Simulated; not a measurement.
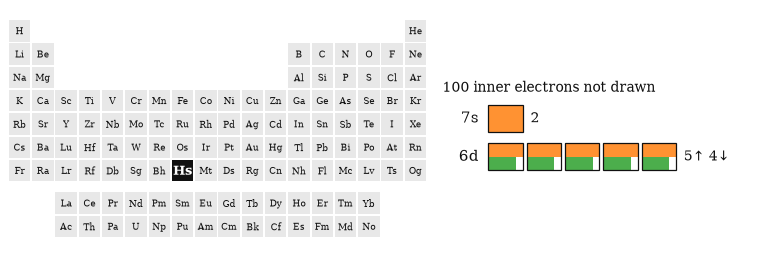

*Left, the place of hassium in the periodic table; right, the outer shells as the input fills them: a box for each of the 2l + 1 orbitals, shaded by the share of the shell that is filled, up spin in the upper half and down spin in the lower, with the electron count at the right.*

# Atomic calculation, with input and output: Hs³⁻

- system: Hs³⁻, configuration [Rn] 5f14 7s2 6d5 6d4.
- method: scalar-relativistic Kohn-Sham, PBE, spin-polarised, spherical densities, finite nucleus (a radial solver)

## Input
```
Z 108
configuration [Rn] 5f14 7s2 6d5 6d4
relativity scalar-relativistic
functional pbe,pbe
spin polarised
nucleus finite rms 5.9666 fm
c 137.035999084
```

Energies in input and log are in hartree, lengths in bohr (the nuclear radius in fm).

## Log
```
1s      1   1.0000       -6398.74665694
2s      1   1.0000       -1279.28435070
2p      1   3.0000        -985.69716887
3s      1   1.0000        -338.97879992
3p      1   3.0000        -260.18458128
3d      1   5.0000        -208.49571965
4s      1   1.0000         -94.43380072
4p      1   3.0000         -68.89193744
4d      1   5.0000         -49.20085821
4f      1   7.0000         -30.35932224
5s      1   1.0000         -23.23022873
5p      1   3.0000         -14.83539056
5d      1   5.0000          -7.80846586
5f      1   7.0000          -1.36662010
6s      1   1.0000          -3.63297941
6p      1   3.0000          -1.52576436
7s      1   1.0000          -0.11605803
6d      1   5.0000          -0.00329545
1s      2   1.0000       -6398.74666829
2s      2   1.0000       -1279.28369863
2p      2   3.0000        -985.69656891
3s      2   1.0000        -338.97856631
3p      2   3.0000        -260.18434084
3d      2   5.0000        -208.49526561
4s      2   1.0000         -94.43326546
4p      2   3.0000         -68.89146239
4d      2   5.0000         -49.20028607
4f      2   7.0000         -30.35877364
5s      2   1.0000         -23.22890198
5p      2   3.0000         -14.83425603
5d      2   5.0000          -7.80739256
5f      2   7.0000          -1.36411572
6s      2   1.0000          -3.62775222
6p      2   3.0000          -1.51576413
7s      2   1.0000          -0.10726249
Etot 8.515542531909642e+17
Ekin -139158702.27293015
Encl -10472632459.474798
Eh 8.51554442077368e+17
Exc -178274612697.12027
err 1153050530185.75
it 34
```

## Outcome

- outcome: not converged
- total energy: 851554253190964224.0000 hartree
- kinetic energy: −139158702.2729 hartree
- electron–nucleus energy: −10472632459.4748 hartree
- Hartree energy: 851554442077368064.0000 hartree
- exchange–correlation energy: −178274612697.1203 hartree
- SCF iterations: 34
- hardware: 1 CPU thread, shared host
- wall time: 1 s

## What went wrong

The run did not meet its convergence test in 34 iterations, so its last values are not results.
